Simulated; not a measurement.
Cu (Fm-3m, No. 225): the input geometry of a calculation.

```cif
data_structure
_symmetry_space_group_name_H-M 'Fm-3m'
_symmetry_Int_Tables_number 225
_cell_length_a 3.5773
_cell_length_b 3.5773
_cell_length_c 3.5773
_cell_angle_alpha 90.000
_cell_angle_beta 90.000
_cell_angle_gamma 90.000
_cell_volume 45.78
loop_
_atom_site_label
_atom_site_type_symbol
_atom_site_symmetry_multiplicity
_atom_site_Wyckoff_symbol
_atom_site_fract_x
_atom_site_fract_y
_atom_site_fract_z
_atom_site_occupancy
Cu1 Cu 4 a 0.00000 0.00000 0.00000 1
```

**What will a projected-potential map along [001] show? Computed as the sum of neutral-atom potentials (tabulated electron scattering factors, B = 0.3 Å²) projected along the beam and smoothed by 0.25 Å; brighter is more positive.**

The columns repeat on a square net with a repeat of 1.79 Å (plane group p4mm). All columns are alike (Cu). The shortest distance between visible columns is 1.79 Å in projection. Along the beam the structure repeats every 3.58 Å (by the cell; the image doesn't show it).

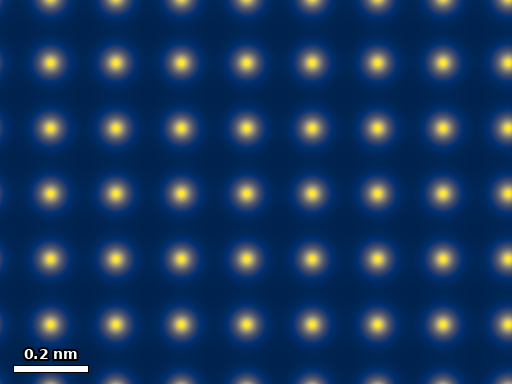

The simulated image.

**What mean inner potential do neutral atoms give for this crystal?**

About 23 V (the sum of the forward scattering factors over the cell volume; bonding usually lowers the true value).

Time and hardware: a run of the r2SCAN single point behind this took 15 s on 2 threads (processor not recorded). The program was a development build.
